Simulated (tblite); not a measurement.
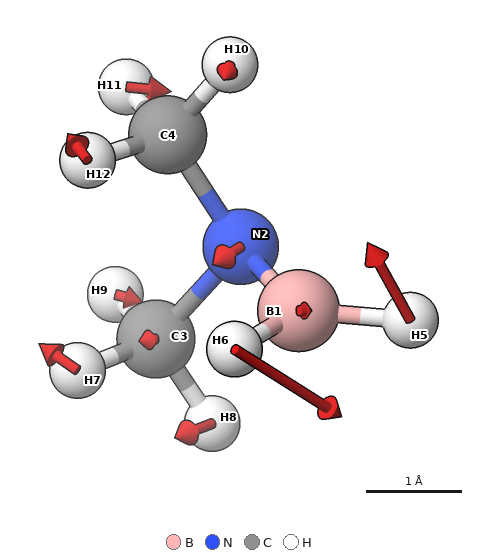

A relaxation of C$_{2}$H$_{8}$BN. The starting structure is drawn; red arrows show the displacements, at their true length. The two geometries are superimposed by the best rigid fit.

Style: ball-and-stick. Shown from a free direction.

Level of theory: tblite 0.8.0, GFN2-xTB geometry optimisation, gas phase. 

Question: Describe the change and its energy.

Answer: Over 149 geometry steps the energy falls by 1.483 eV. The atom that moves furthest after the best rigid fit is H6 (1.74 Å). Largest moves by element: H 1.74 Å, N 0.53 Å, C 0.25 Å, B 0.18 Å. Some distances before and after: B1–N2 1.532 → 1.377 Å, N2–C3 1.487 → 1.445 Å, C4–H12 1.129 → 1.095 Å, C3–H8 1.119 → 1.086 Å. Among the angles between lasting bonds that change: B1–N2–C3 108.9° → 124.3°, B1–N2–C4 109.7° → 124.3°, H5–B1–H6 118.7° → 121.4°.

Time and hardware: the GFN2-xTB geometry optimisation behind this (12 atoms in its input) took 0.67 s (wall time) on one thread of Intel Xeon at 2.7 GHz, with a peak memory of 0.18 GiB. The host was shared with other jobs, which can slow a run.
